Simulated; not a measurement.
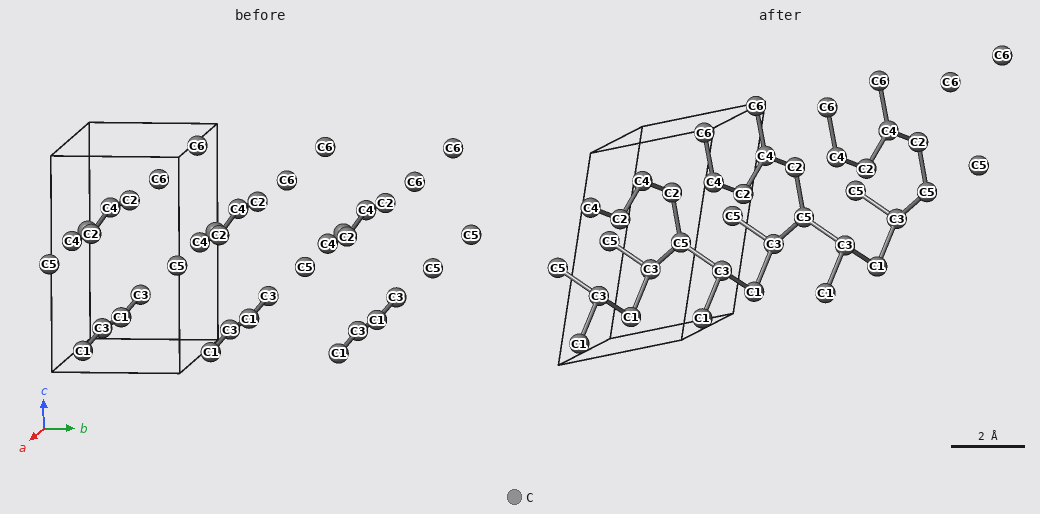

The structure of crystalline C (a generated structure, set up in P1) (coarse preliminary run) before (left) and after (right) a relaxation, at one scale.

The picture is a ball-and-stick view of the cell of the calculation, repeated 2 × 3 × 1 with one cell outlined, seen from a free direction.

The calculation used DFT PBE, scalar-relativistic, plane waves, PAW. (plane-wave cutoff 420 eV; k-point mesh 8 × 8 × 4; occupations gaussian; smearing width 0.2 eV; no spin polarisation; cell and atoms relaxed; force threshold 0.025 eV/Å; at most 60 steps)

What changed between the two?

The run was cut off at its time limit before the relaxation converged, so the last structure is only a point on the way. The largest move relative to the cell is that of C6, 0.89 Å along [3 3 1]. The drawn cell changes as follows: a 2.562 → 2.417 Å (−5.7 %), b 3.556 → 3.494 Å (−1.8 %), c 6.572 → 6.760 Å (+2.9 %), α 89.4° → 73.9°, β 89.5° → 89.6°, γ 111.4° → 133.2°; the volume changes by −31.2 %. Some distances before and after: C1–C6 2.705 → 1.496 Å, C1–C6 (another image) 2.446 → 1.502 Å, C3–C5 2.356 → 1.507 Å, C2–C5 2.304 → 1.461 Å. New bonds form, among them: C1–C6 (2.45 → 1.50 Å), C1–C6 (2.71 → 1.50 Å), C2–C5 (2.30 → 1.46 Å), C3–C5 (2.26 → 1.50 Å). Among the angles between lasting bonds that change: C3–C1–C3 161.5° → 100.6°, C4–C2–C4 161.0° → 118.2°. The space group stays P1 (No. 1). The energy falls by 3289 meV per atom in 19 geometry steps. Largest force component: 49 eV/Å at the start, 0.56 eV/Å at the end. The pressure goes from 39.41 to 6.73 GPa.

Limits of the set-up: layers or molecules are held without a dispersion correction, so their spacing is unreliable.

Run time: the PBE cell relaxation behind this (6 atoms in its input) was stopped at its time limit after 9.7 min of wall time on one thread of Arm Neoverse N1, with a peak memory of 0.41 GiB. Command: `dft run input.yaml --threads 1 --pin off --max-ram 2560MiB --backend cpu --events-out ev --progress --plain --runs-dir out`. The host was shared, so the time is rough. The program was a development build.
